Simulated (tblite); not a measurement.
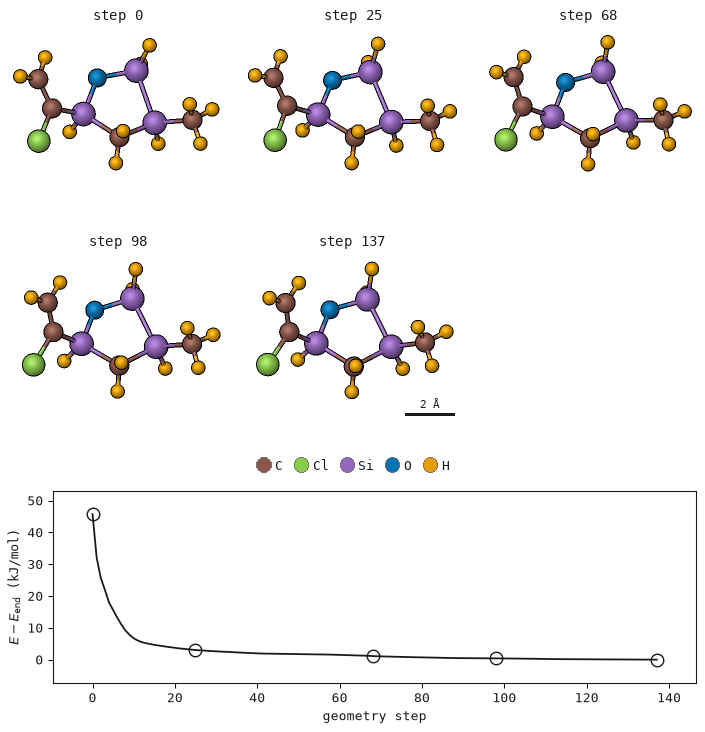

Frames of a relaxation of C$_{4}$H$_{11}$ClOSi$_{3}$, marked on the history of the run. Style: ball-and-stick. Shown at a tilt.

Method: GFN2-xTB geometry optimisation, gas phase in tblite. 

> What happens along the run?

The energy falls by 45.8 kJ/mol in 137 geometry steps. The atom that moves furthest after the best rigid fit is an H atom (0.86 Å). By element the largest moves are H 0.86 Å, C 0.57 Å, Cl 0.43 Å, O 0.32 Å, Si 0.26 Å. Among the contacts that change: O–Si 1.711 → 1.628 Å, C–Si 1.840 → 1.905 Å, Si–Si 2.366 → 2.319 Å, C–C 1.360 → 1.321 Å. Among the angles between lasting bonds that change: Si–Si–H 111.7° → 120.6°, O–Si–H 111.2° → 103.9°, Cl–C–Si 120.3° → 113.1°. Among other motions, torsion angles change about C–Si by about 20°. From step 0 to 25: an H atom moves most (0.33 Å), energy −42.7 kJ/mol. From step 25 to 68: an H atom moves most (0.36 Å), energy −1.91 kJ/mol. From step 68 to 98: an H atom moves most (0.29 Å), energy −0.72 kJ/mol. From step 98 to 137: H atoms move most (0.21 Å), energy −0.39 kJ/mol.

Cost: the GFN2-xTB geometry optimisation behind this (20 atoms in its input) took 2.9 s of wall time on one thread of Intel Xeon at 2.7 GHz, with a peak memory of 0.18 GiB. The host was shared with other jobs.
